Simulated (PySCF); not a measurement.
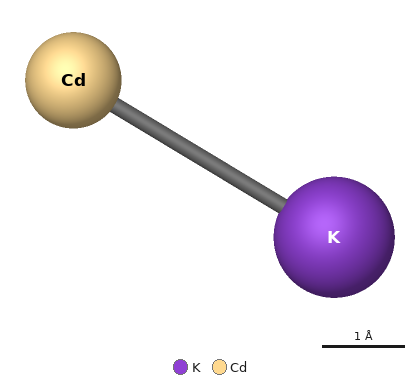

A diatomic species, drawn at its r2SCAN0/3-21G bond length. State: charge +1, singlet. Program: PySCF 2.14.0; non-relativistic.

Give the equilibrium distance, the harmonic wavenumber and the dissociation energy to ground-configuration atoms with HF/3-21G; MP2/3-21G; PBE/3-21G; PBE0/3-21G; r2SCAN0/3-21G.

The species is CdK(+).

| level | r_e (Å) | ω_e (cm⁻¹) | D_e (eV) |
| --- | --- | --- | --- |
| HF/3-21G | 3.984 | 61 | 0.26 |
| MP2/3-21G | 3.964 | 62 | 0.27 |
| PBE/3-21G | 3.733 | 71 | 0.33 |
| PBE0/3-21G | 3.753 | 70 | 0.31 |
| r2SCAN0/3-21G | 3.777 | 69 | 0.27 |
